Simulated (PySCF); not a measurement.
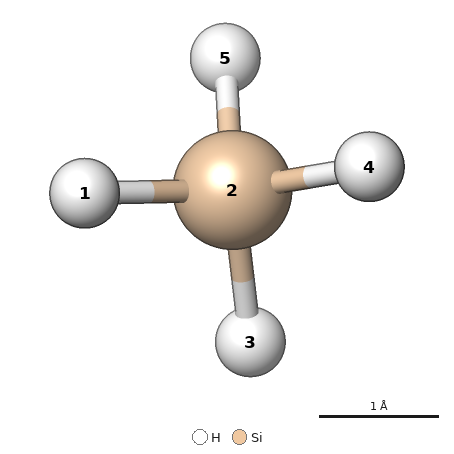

Numbered structure. Computed geometry: PBE0-D4/def2-TZVP optimisation. No frequency run is at hand to confirm it as a minimum.

Describe the coordination of atom 2.

Si2 has 4 neighbours (H1 at 1.48, H3 at 1.48, H4 at 1.48, H5 at 1.48 Å); the arrangement is tetrahedral.

The PBE0-D4/def2-TZVP relaxation behind this (5 atoms in its input) took 4.8 s (wall time) on 4 threads of Arm Neoverse V1. The host was shared, so the time is rough.
